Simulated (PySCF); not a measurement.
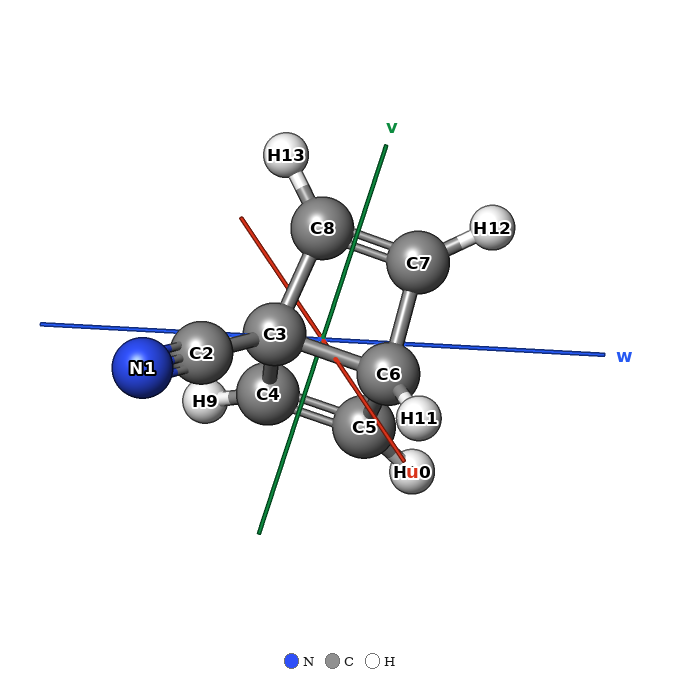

The lines u, v and w are the principal axes of the static dipole polarisability. The geometry was computed by an optimisation with GFN2-xTB. No frequency run is at hand to confirm it as a minimum. Level of theory: PBE0/def2-SVPD (PySCF 2.14.0).

Question. Along which axis is the molecule most polarisable, and along which least?

Answer. Most along w, least along u.

Question. Give the three principal values.

Answer. u 63.1, v 70.2, w 90.1 bohr³; mean 74.5, anisotropy 24.2 bohr³.

Cost: the TDDFT PBE0/def2-SVPD run behind this (13 atoms in its input) needed 49 s (wall time) on one thread of Arm Neoverse N1, with a peak memory of 0.83 GiB. The host was shared with other jobs, which can slow a run.
